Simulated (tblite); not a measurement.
## Run report: SiCl₃, geometry relaxation

System: SiCl₃, multiplicity 2, SMILES Cl[Si](Cl)Cl.
Method: GFN2-xTB geometry optimisation, gas phase (tblite 0.8.0).

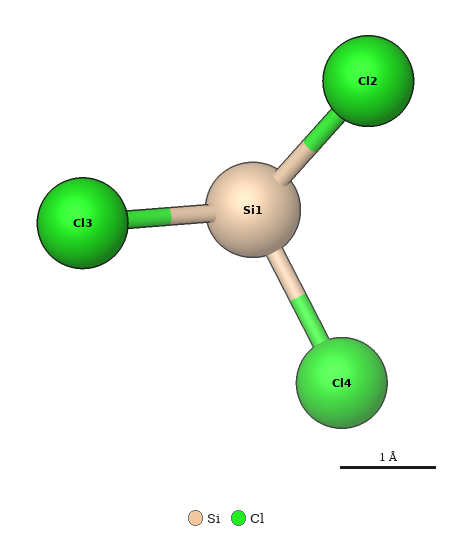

Fig. 1: The starting structure (ball-and-stick view, seen at a tilt; atoms are numbered from 1 in the order of the input). Bond lengths as drawn: Cl–Si 2.05 to 2.07 Å.

## Input file
```
{"job": {"kind": "relax", "xc": "GFN2-xTB", "basis": "xTB"}, "charge": 0, "multiplicity": 2}
Si     1.381500     0.163300    -0.288900
Cl     1.484700     2.226900    -0.202100
Cl     2.161500    -0.614300     1.456300
Cl     2.517400    -0.461100    -1.874900
```

The first line tells a small driver script what to run in tblite; the rest is the geometry in Å.

Machine: 1 CPU thread, shared host.

Run as:
```bash
OMP_NUM_THREADS=1 python <driver script> task.json out
```

## The program's output
```
step      E/eV     max force
  0    -420.34413    0.576
  1    -420.35674    0.434
  2    -420.37154    0.086
  3    -420.37182    0.029
  4    -420.37185    0.023
  5    -420.37196    0.033
  6    -420.37200    0.033
  7    -420.37207    0.021
  8    -420.37209    0.011
  9    -420.37209    0.007
```

## Trajectory as extended XYZ (Å, eV, eV/Å), 10 frames, from step=0 to step=9
```
4
Properties=species:S:1:pos:R:3:forces:R:3 step=0 energy=-420.34413
Si    1.3815    0.1633   -0.2889    0.4790   0.2720   0.1680
Cl    1.4847    2.2269   -0.2021   -0.0570  -0.5330  -0.0090
Cl    2.1615   -0.6143    1.4563   -0.2080   0.1820  -0.4310
Cl    2.5174   -0.4611   -1.8749   -0.2140   0.0780   0.2720
4
Properties=species:S:1:pos:R:3:forces:R:3 step=1 energy=-420.35674
Si    1.3883    0.1672   -0.2865    0.3630   0.2040   0.1210
Cl    1.4838    2.2193   -0.2022   -0.0450  -0.3980  -0.0020
Cl    2.1585   -0.6117    1.4501   -0.1560   0.1390  -0.3260
Cl    2.5144   -0.4600   -1.8710   -0.1610   0.0540   0.2060
4
Properties=species:S:1:pos:R:3:forces:R:3 step=2 energy=-420.37154
Si    1.4093    0.1790   -0.2795   -0.0200  -0.0370  -0.0470
Cl    1.4812    2.1963   -0.2023   -0.0090   0.0830   0.0200
Cl    2.1495   -0.6037    1.4313    0.0190  -0.0190   0.0400
Cl    2.5051   -0.4568   -1.8591    0.0090  -0.0270  -0.0130
4
Properties=species:S:1:pos:R:3:forces:R:3 step=3 energy=-420.37182
Si    1.4072    0.1775   -0.2807    0.0230   0.0020  -0.0170
Cl    1.4814    2.1994   -0.2020   -0.0120   0.0140   0.0170
Cl    2.1505   -0.6047    1.4335   -0.0030   0.0020  -0.0080
Cl    2.5060   -0.4574   -1.8604   -0.0070  -0.0190   0.0080
4
Properties=species:S:1:pos:R:3:forces:R:3 step=4 energy=-420.37185
Si    1.4076    0.1776   -0.2810    0.0170   0.0050  -0.0130
Cl    1.4812    2.1996   -0.2018   -0.0110   0.0130   0.0160
Cl    2.1504   -0.6046    1.4333   -0.0020   0.0020  -0.0060
Cl    2.5059   -0.4577   -1.8602   -0.0030  -0.0200   0.0030
4
Properties=species:S:1:pos:R:3:forces:R:3 step=5 energy=-420.37196
Si    1.4099    0.1781   -0.2827   -0.0100   0.0220   0.0110
Cl    1.4797    2.2011   -0.1998   -0.0060  -0.0010   0.0110
Cl    2.1501   -0.6043    1.4324    0.0010   0.0010  -0.0030
Cl    2.5053   -0.4600   -1.8596    0.0150  -0.0230  -0.0190
4
Properties=species:S:1:pos:R:3:forces:R:3 step=6 energy=-420.37200
Si    1.4106    0.1786   -0.2832   -0.0150   0.0220   0.0130
Cl    1.4791    2.2017   -0.1989   -0.0040  -0.0040   0.0090
Cl    2.1500   -0.6042    1.4321    0.0020   0.0020  -0.0030
Cl    2.5053   -0.4613   -1.8596    0.0170  -0.0200  -0.0200
4
Properties=species:S:1:pos:R:3:forces:R:3 step=7 energy=-420.37207
Si    1.4120    0.1803   -0.2842   -0.0160   0.0110   0.0080
Cl    1.4774    2.2033   -0.1964    0.0020  -0.0070   0.0040
Cl    2.1498   -0.6039    1.4311    0.0030   0.0030  -0.0040
Cl    2.5058   -0.4649   -1.8603    0.0110  -0.0080  -0.0080
4
Properties=species:S:1:pos:R:3:forces:R:3 step=8 energy=-420.37209
Si    1.4119    0.1809   -0.2843   -0.0110   0.0020   0.0010
Cl    1.4771    2.2035   -0.1957    0.0030  -0.0040   0.0030
Cl    2.1499   -0.6038    1.4309    0.0030   0.0040  -0.0050
Cl    2.5062   -0.4658   -1.8606    0.0050  -0.0020   0.0010
4
Properties=species:S:1:pos:R:3:forces:R:3 step=9 energy=-420.37209
Si    1.4116    0.1811   -0.2842   -0.0060  -0.0020  -0.0040
Cl    1.4771    2.2034   -0.1956    0.0030  -0.0010   0.0030
Cl    2.1500   -0.6037    1.4308    0.0020   0.0040  -0.0050
Cl    2.5064   -0.4659   -1.8607    0.0010   0.0000   0.0060
```

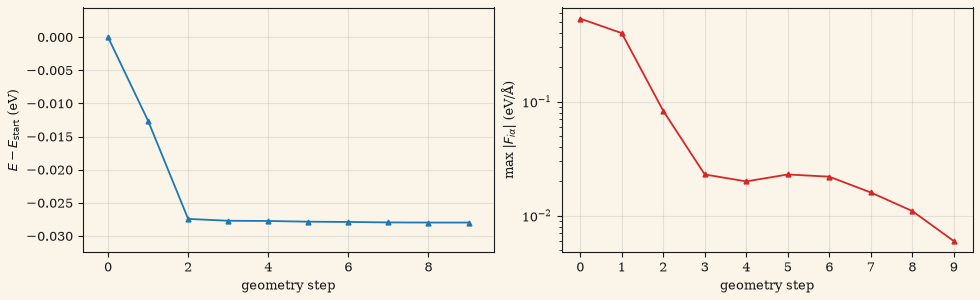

Fig. 2: Progress of the relaxation, step by step (steps are counted from 0).

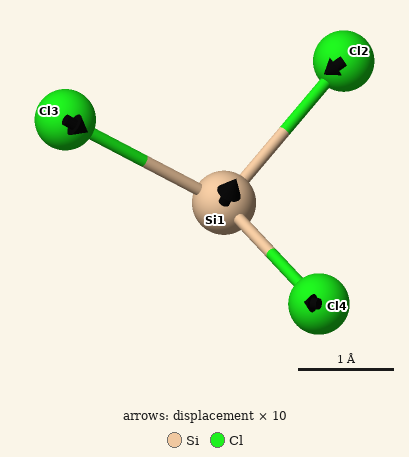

Fig. 3: The starting structure with the displacements as black arrows, magnified 10 times (ball-and-stick view, seen at a tilt). The two geometries are laid on each other by the best rigid fit. The largest move after the best rigid fit is that of Si1, 0.035 Å. By element the largest moves are Si 0.035 Å, Cl 0.030 Å. Distances before and after: Si1–Cl2 2.068 → 2.025 Å, Si1–Cl3 2.064 → 2.025 Å, Si1–Cl4 2.048 → 2.025 Å. Over 9 geometry steps the energy falls by 0.028 eV. Largest force component: 0.53 eV/Å at the start, 0.006 eV/Å at the end. (Atoms are counted from 1 in the order of the input.)

## Results in brief

```tsv
quantity	value
outcome	converged
total energy	−420.3721 eV
peak memory	0.3 GiB
```

Run time: the GFN2-xTB geometry optimisation behind this (4 atoms in its input) took 0.04 s of wall time on one thread of Arm Neoverse V2. The machine was shared with other jobs, which can slow a run.
